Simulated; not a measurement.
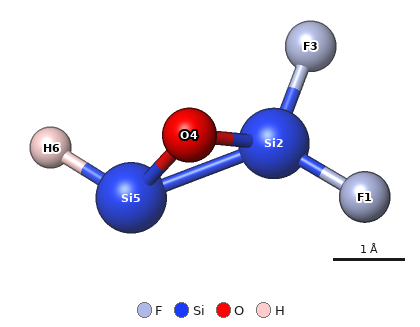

**Figure 1.** The starting structure (ball-and-stick view, seen at a tilt; atoms are numbered from 1 in the order of the input).

## Run report: Si₂HOF₂, geometry relaxation

Si₂HOF₂, multiplicity 2, computed with B3LYP/def2-SVP, UKS.

Figures and captions count atoms from 1; the log counts them from 0 in places.

The program's output:
```
The last accepted step is kept in runs//last_step.txt (removed where the run ends without a failure and the disk answers)
Functional definition: B3LYP
  name "B3LYP"
  parameter a0 = 0.2
  parameter ax = 0.72
  parameter ac = 0.81
  exchange = (1 - a0 - ax)*slater_x + ax*b88_x + a0*exact_x
  correlation = (1 - ac)*vwn_rpa_c + ac*lyp_c
807 factors; integrals over basis functions are off by at most 3.2e-4 eV
mean field evaluation 1: about -23237.2002 eV, gradient 4.6e1 eV
mean field evaluation 2: about -23203.8834 eV, gradient 1.0e2 eV
mean field evaluation 4: about -23244.3592 eV, gradient 6.8e0 eV
mean field evaluation 8: about -23244.5082 eV, gradient 7.4e-2 eV
mean field evaluation 16: about -23244.5082 eV, gradient 5.5e-5 eV
mean field -23244.50823876 eV, -854.2199220808 hartree, gradient 5.5e-5 eV, S^2 0.752931; 0 other end points of the search recorded, 0 dependent functions left out
the calculation of the forces begins
reference -23244.50844800 eV, -854.2199297704 hartree; 28, 27 occupied and 55, 56 virtual orbitals, 807 factors
relax step   1: F+E_penalty+E_count = -23244.50823876 eV  Δ(F+E_penalty+E_count) = +0.000e0 eV  max|allowed force component| = 1.156e0 eV/Å  Δτ_max = 0.0000 Å  (29 SCF iters, accepted)
these checks for a lower state are left out or cut short: starts, cluster_reference, orbital_swaps, neighbouring_geometries, increment
807 factors; integrals over basis functions are off by at most 3.2e-4 eV
mean field -23244.58071585 eV, -854.2225855647 hartree, gradient 8.7e-5 eV, S^2 0.753581; 0 other end points of the search recorded, 0 dependent functions left out
the calculation of the forces begins
reference -23244.58092527 eV, -854.2225932607 hartree; 28, 27 occupied and 55, 56 virtual orbitals, 807 factors
relax step   2: F+E_penalty+E_count = -23244.58071585 eV  Δ(F+E_penalty+E_count) = -7.248e-2 eV  max|allowed force component| = 6.495e-1 eV/Å  Δτ_max = 0.0393 Å  (30 SCF iters, accepted)
these checks for a lower state are left out or cut short: starts, cluster_reference, orbital_swaps, neighbouring_geometries, increment
807 factors; integrals over basis functions are off by at most 3.2e-4 eV
mean field -23244.60746655 eV, -854.2235686350 hartree, gradient 2.2e-5 eV, S^2 0.754430; 0 other end points of the search recorded, 0 dependent functions left out
the calculation of the forces begins
reference -23244.60767632 eV, -854.2235763439 hartree; 28, 27 occupied and 55, 56 virtual orbitals, 807 factors
relax step   3: F+E_penalty+E_count = -23244.60746655 eV  Δ(F+E_penalty+E_count) = -2.675e-2 eV  max|allowed force component| = 6.974e-2 eV/Å  Δτ_max = 0.0414 Å  (34 SCF iters, accepted)
these checks for a lower state are left out or cut short: starts, cluster_reference, orbital_swaps, neighbouring_geometries, increment
807 factors; integrals over basis functions are off by at most 3.2e-4 eV
mean field evaluation 32: about -23244.6080 eV, gradient 1.1e-2 eV
mean field -23244.60798607 eV, -854.2235877270 hartree, gradient 1.6e-5 eV, S^2 0.754306; 0 other end points of the search recorded, 0 dependent functions left out
the calculation of the forces begins
reference -23244.60819575 eV, -854.2235954326 hartree; 28, 27 occupied and 55, 56 virtual orbitals, 807 factors
relax step   4: F+E_penalty+E_count = -23244.60798607 eV  Δ(F+E_penalty+E_count) = -5.195e-4 eV  max|allowed force component| = 2.680e-2 eV/Å  Δτ_max = 0.0090 Å  (31 SCF iters, accepted)
these checks for a lower state are left out or cut short: starts, cluster_reference, orbital_swaps, neighbouring_geometries, increment
807 factors; integrals over basis functions are off by at most 3.2e-4 eV
mean field -23244.60775912 eV, -854.2235793865 hartree, gradient 2.5e-5 eV, S^2 0.754227; 0 other end points of the search recorded, 0 dependent functions left out
the calculation of the forces begins
reference -23244.60796840 eV, -854.2235870777 hartree; 28, 27 occupied and 55, 56 virtual orbitals, 807 factors
relax step   5: F+E_penalty+E_count = -23244.60775912 eV  Δ(F+E_penalty+E_count) = +2.270e-4 eV  max|allowed force component| = 5.069e-2 eV/Å  Δτ_max = 0.0095 Å  (30 SCF iters, rejected (line search))
these checks for a lower state are left out or cut short: starts, cluster_reference, orbital_swaps, neighbouring_geometries, increment
807 factors; integrals over basis functions are off by at most 3.2e-4 eV
mean field -23244.60809820 eV, -854.2235918477 hartree, gradient 1.9e-5 eV, S^2 0.754288; 0 other end points of the search recorded, 0 dependent functions left out
the calculation of the forces begins
reference -23244.60830768 eV, -854.2235995457 hartree; 28, 27 occupied and 55, 56 virtual orbitals, 807 factors
relax step   6: F+E_penalty+E_count = -23244.60809820 eV  Δ(F+E_penalty+E_count) = -1.121e-4 eV  max|allowed force component| = 1.086e-2 eV/Å  Δτ_max = 0.0043 Å  (27 SCF iters, accepted)
these checks for a lower state are left out or cut short: starts, cluster_reference, orbital_swaps, neighbouring_geometries, increment
807 factors; integrals over basis functions are off by at most 3.2e-4 eV
mean field -23244.60810723 eV, -854.2235921795 hartree, gradient 2.1e-5 eV, S^2 0.754293; 0 other end points of the search recorded, 0 dependent functions left out
the calculation of the forces begins
reference -23244.60831668 eV, -854.2235998768 hartree; 28, 27 occupied and 55, 56 virtual orbitals, 807 factors
relax step   7: F+E_penalty+E_count = -23244.60810723 eV  Δ(F+E_penalty+E_count) = -9.030e-6 eV  max|allowed force component| = 3.840e-3 eV/Å  Δτ_max = 0.0006 Å  (25 SCF iters, accepted)
807 factors; integrals over basis functions are off by at most 3.2e-4 eV
mean field evaluation 64: about -23244.6081 eV, gradient 2.0e-3 eV
```

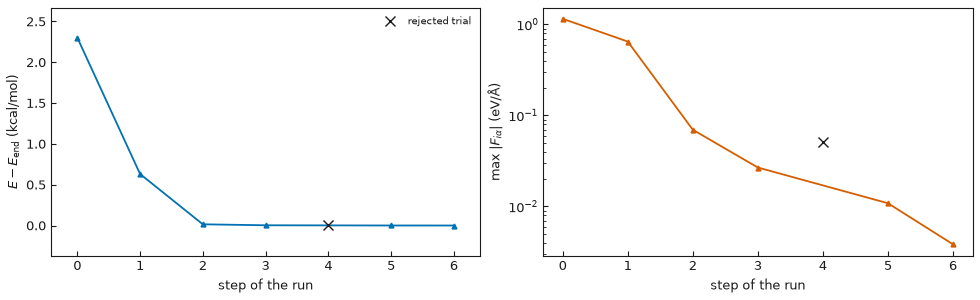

**Figure 2.** Progress of the relaxation, step by step (the first geometry is step 0 here and step 1 in the log).

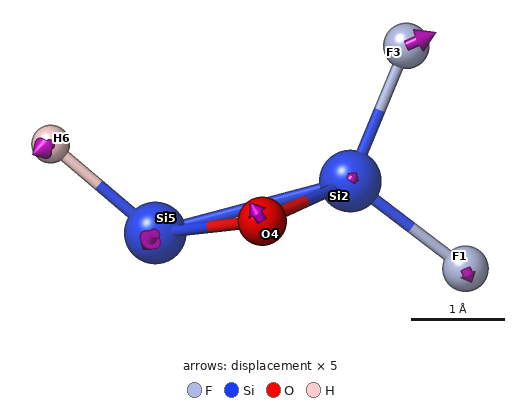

**Figure 3.** The starting structure with the displacements as pink arrows, magnified 5 times (ball-and-stick view, seen on its broad side). The two geometries are laid on each other by the best rigid fit. The atom that moves furthest after the best rigid fit is F3 (0.073 Å). Largest moves by element: F 0.073 Å, Si 0.066 Å, H 0.063 Å, O 0.050 Å. Among the contacts that change: Si2–Si5 2.174 → 2.229 Å, O4–Si5 1.718 → 1.764 Å, F1–Si2 1.578 → 1.609 Å, Si5–H6 1.482 → 1.510 Å. Among the angles that change: O4–Si5–H6 114.3° → 108.9°, F1–Si2–Si5 127.3° → 124.5°, F3–Si2–Si5 127.3° → 130.0°. After 6 geometry steps the energy has fallen by 2.30 kcal/mol. The largest force component goes from 1.2 to 0.0038 eV/Å. The line search rejected the trial step at point 4 (counted from 0) and went back. (Atoms are counted from 1 in the order of the input.)

```
mean field -23244.60810723 eV, -854.2235921795 hartree, gradient 2.1e-5 eV, S^2 0.754293; 1 other end points of the search recorded, 0 dependent functions left out
the calculation of the forces begins
reference -23244.60831668 eV, -854.2235998768 hartree; 28, 27 occupied and 55, 56 virtual orbitals, 807 factors
Total energy: -23244.60831668 eV, -854.2235998768 hartree
Atom 0 at     0.434157    -1.607948     1.726330 Å, force    -0.002107    -0.001082    -0.001653 eV/Å
Atom 1 at     0.034022    -1.048135     0.271989 Å, force     0.003840     0.001257     0.001914 eV/Å
Atom 2 at    -0.178846    -2.358933    -0.636495 Å, force     0.000745     0.001050     0.000924 eV/Å
Atom 3 at     1.085279     0.078962    -0.369049 Å, force    -0.001908    -0.002104    -0.001219 eV/Å
Atom 4 at    -0.343564     1.098074    -0.196193 Å, force    -0.000710     0.001114    -0.000635 eV/Å
Atom 5 at    -0.767249     1.581180    -1.562181 Å, force     0.000139    -0.000236     0.000668 eV/Å
Dipole moment:    -0.311190     0.354490    -0.027950 e Å
```

Trajectory as extended XYZ (Å, eV, eV/Å), 7 frames, from step=1 to step=7:
```
6
Properties=species:S:1:pos:R:3:forces:R:3 step=1 energy=-23244.50824
F     0.4242   -1.6121    1.6938    0.2653  -0.3984   1.0886
Si    0.0379   -1.0260    0.2801   -0.5283   0.2534   0.0844
F    -0.1942   -2.2880   -0.6391   -0.1537  -1.0126  -0.7232
O     1.1035    0.0779   -0.3221    1.1556   0.0916  -0.5351
Si   -0.3048    1.0586   -0.2328   -0.7242   0.9727   0.5466
H    -0.8028    1.5328   -1.5455   -0.0146   0.0932  -0.4612
6
Properties=species:S:1:pos:R:3:forces:R:3 step=2 energy=-23244.58072
F     0.4336   -1.6119    1.7092    0.1547  -0.2154   0.6090
Si    0.0327   -1.0403    0.2793   -0.2804   0.2465  -0.0361
F    -0.1840   -2.3249   -0.6358   -0.0783  -0.5435  -0.3791
O     1.0866    0.0796   -0.3466    0.6495  -0.0284  -0.2642
Si   -0.3243    1.0779   -0.2136   -0.4557   0.5246   0.2224
H    -0.7808    1.5628   -1.5582    0.0102   0.0163  -0.1519
6
Properties=species:S:1:pos:R:3:forces:R:3 step=3 energy=-23244.60747
F     0.4330   -1.6020    1.7265    0.0031  -0.0177   0.0181
Si    0.0278   -1.0503    0.2710    0.0279   0.0200  -0.0173
F    -0.1710   -2.3641   -0.6358   -0.0164  -0.0072  -0.0011
O     1.0775    0.0772   -0.3764    0.0688  -0.0540   0.0186
Si   -0.3401    1.0985   -0.1928   -0.0697   0.0490  -0.0224
H    -0.7635    1.5840   -1.5580   -0.0136   0.0099   0.0040
6
Properties=species:S:1:pos:R:3:forces:R:3 step=4 energy=-23244.60799
F     0.4332   -1.6068    1.7278   -0.0058  -0.0036  -0.0084
Si    0.0315   -1.0495    0.2727    0.0188   0.0268  -0.0051
F    -0.1753   -2.3604   -0.6369   -0.0064  -0.0054   0.0052
O     1.0843    0.0768   -0.3703    0.0077  -0.0109  -0.0033
Si   -0.3402    1.0983   -0.1980   -0.0212  -0.0019   0.0164
H    -0.7697    1.5847   -1.5609    0.0070  -0.0051  -0.0047
6
Properties=species:S:1:pos:R:3:forces:R:3 step=5 energy=-23244.60776 accepted=F
F     0.4392   -1.6103    1.7254   -0.0041   0.0043  -0.0080
Si    0.0360   -1.0495    0.2722   -0.0133   0.0191   0.0068
F    -0.1838   -2.3606   -0.6344    0.0228   0.0068  -0.0066
O     1.0848    0.0833   -0.3643    0.0142  -0.0507  -0.0120
Si   -0.3488    1.0945   -0.1994   -0.0148   0.0328   0.0247
H    -0.7635    1.5857   -1.5651   -0.0047  -0.0124  -0.0049
6
Properties=species:S:1:pos:R:3:forces:R:3 step=6 energy=-23244.60810
F     0.4345   -1.6079    1.7263   -0.0046  -0.0012  -0.0042
Si    0.0335   -1.0482    0.2720    0.0109   0.0042   0.0029
F    -0.1789   -2.3590   -0.6367    0.0010   0.0022   0.0020
O     1.0855    0.0791   -0.3685   -0.0051  -0.0068  -0.0022
Si   -0.3432    1.0980   -0.1965   -0.0037   0.0024   0.0008
H    -0.7676    1.5812   -1.5623    0.0015  -0.0008   0.0007
6
Properties=species:S:1:pos:R:3:forces:R:3 step=7 energy=-23244.60811
F     0.4342   -1.6079    1.7263   -0.0021  -0.0011  -0.0017
Si    0.0340   -1.0481    0.2720    0.0038   0.0013   0.0019
F    -0.1788   -2.3589   -0.6365    0.0007   0.0010   0.0009
O     1.0853    0.0790   -0.3690   -0.0019  -0.0021  -0.0012
Si   -0.3436    1.0981   -0.1962   -0.0007   0.0011  -0.0006
H    -0.7672    1.5812   -1.5622    0.0001  -0.0002   0.0007
```

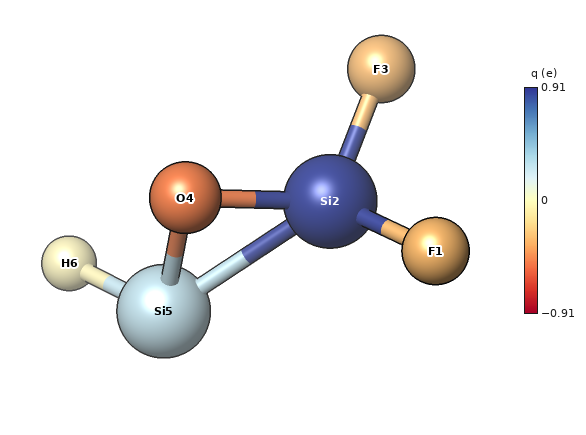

**Figure 4.** Mulliken charges, as the colour of each atom (ball-and-stick view, seen at a tilt; atoms are numbered from 1 in the order of the input). By element: F −0.31, Si +0.30 to +0.87, O −0.49 and H −0.06 e.

The run was set up as follows.

Input:
```yaml
crystal:
  periodic: [false, false, false]
  atoms:
    - {symbol: F, position_ang: [0.424200, -1.612100, 1.693800]}
    - {symbol: Si, position_ang: [0.037900, -1.026000, 0.280100]}
    - {symbol: F, position_ang: [-0.194200, -2.288000, -0.639100]}
    - {symbol: O, position_ang: [1.103500, 0.077900, -0.322100]}
    - {symbol: Si, position_ang: [-0.304800, 1.058600, -0.232800]}
    - {symbol: H, position_ang: [-0.802800, 1.532800, -1.545500]}
basis:
  gaussian: {orbitals: def2-SVP}
total_charge: 0
magnetization: {spin_polarized: true, initial_magnetization: 1}
hamiltonian: {xc: {name: B3LYP}}
relax: {}
```

Launched with:
```bash
dft run job.yaml --threads 1 --pin off --max-ram 3480MiB --events-out events.jsonl --progress --plain --runs-dir runs
```

Key numbers:

- outcome: converged
- total energy: −854.223600 hartree
- basis functions: 83
- largest force: 0.004 eV/Å
- ⟨S²⟩: 0.754
- SCF solution under orbital rotations: stable
- dipole moment: 2.27 D
- hardware: 1 thread of Intel Xeon (Sapphire Rapids), 64 GiB of memory available, shared host
- wall time: 29 s
- peak memory: 0.25 GiB
